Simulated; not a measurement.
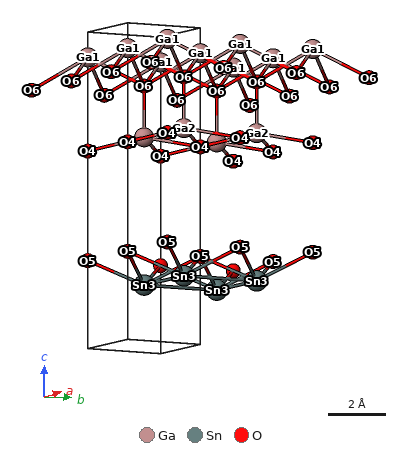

Starting structure of crystalline Ga₂SnO₃ (a generated structure, set up in P4mm). A ball-and-stick model of the cell of the calculation, repeated 2 × 2 × 1 with one cell outlined, seen from a free direction.

Theory: DFT PBE, scalar-relativistic, plane waves, PAW.

Input file:
```yaml
crystal:
  lattice:
    - [2.9466812136, 0.0, 0.0]
    - [0.0, 2.9466812136, 0.0]
    - [0.0, 0.0, 11.3439461405]
  atoms:
    - { symbol: Ga, position: [0.0, 0.0, 0.9201021284] }
    - { symbol: Ga, position: [0.5, 0.5, 0.6608992261] }
    - { symbol: Sn, position: [0.5, 0.5, 0.1941140275] }
    - { symbol: O, position: [0.0, 0.0, 0.6239926565] }
    - { symbol: O, position: [0.0, 0.0, 0.2779499314] }
    - { symbol: O, position: [0.5, 0.5, 0.8229409902] }
basis:
  ecutwfc: 420
kpoints:
  mp_grid: { grid: [12, 12, 4] }
hamiltonian:
  xc: pbe
scf:
  occupations: { method: gaussian, width: 0.1 }
output:
  forces: true
  stress: true
  eigenvalues: true
  write_density: true
  write_potential: true
  elf: true
  volumetric_format: npy
relax:
  adjacent_minimum: "off"
  f_tol: 0.01
  max_steps: 80
  cell: { stress_tol: 0.05 }
```

Run as
```bash
dft run input.yaml --threads 1 --pin off --max-ram 2560MiB --backend cpu --events-out ev --progress --plain --runs-dir out
```

**Where does the relaxation end?**

The atom that moves furthest relative to the cell is O5 (0.071 Å along −c). Largest moves by element: O 0.071 Å, Sn 0.069 Å, Ga 0.031 Å. The volume changes by −0.3 %, with a = b 2.947 → 2.950 Å (+0.1 %), c 11.344 → 11.280 Å (−0.6 %). Among the contacts that change: Ga2–O6 1.838 → 1.849 Å, Ga1–O6 2.357 → 2.349 Å. The space group stays P4mm (No. 99). The energy falls by 0.6 meV per atom in 3 accepted moves (6 points after the start). The largest force component goes from 0.1 to 0.0077 eV/Å. Pressure: −0.15 GPa at the start and −0.02 GPa at the end. The line search rejected the trial steps at points 1, 3 of the run, counted from 0. The SCF was repeated once at an unchanged geometry on a basis and grid sized afresh for the cell, which shifted the energy by 0.1 meV per atom at most. The run took 4.9 min on 1 thread of Arm Neoverse V1, with other jobs on the host, peak memory 0.5 GiB.

Final geometry:

```
CELL_PARAMETERS angstrom
2.95036 0.00000 0.00000
0.00000 2.95036 0.00000
0.00000 0.00000 11.27980
ATOMIC_POSITIONS crystal
Ga 0.00000 0.00000 0.92284
Ga 0.50000 0.50000 0.66325
Sn 0.50000 0.50000 0.18796
O 0.00000 0.00000 0.62718
O 0.00000 0.00000 0.27163
O 0.50000 0.50000 0.82714
```

The end point in the same view:

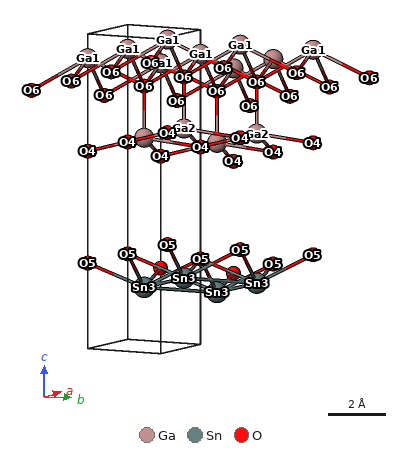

Limits of the set-up: without a dispersion correction the spacing of layers or molecules that only dispersion holds together is unreliable.
